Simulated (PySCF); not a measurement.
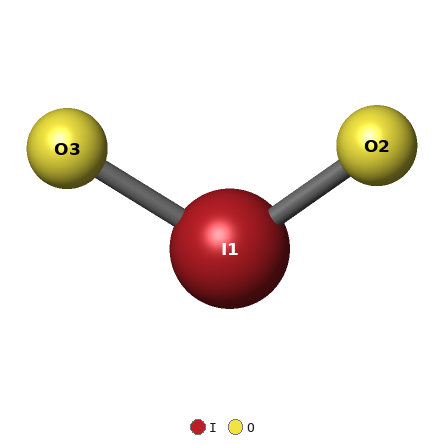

The species has charge −1 and is a spin singlet. The computed structure is the end point of a PBE0/x2c-TZVP (spin-free X2C) optimisation.

What are the angles O2–I1–O3?

```csv
angle,degrees
O2–I1–O3,108.8
```

Cost: the calculation behind this (3 atoms in its input) needed 29 s of wall time on 4 threads (processor not recorded).
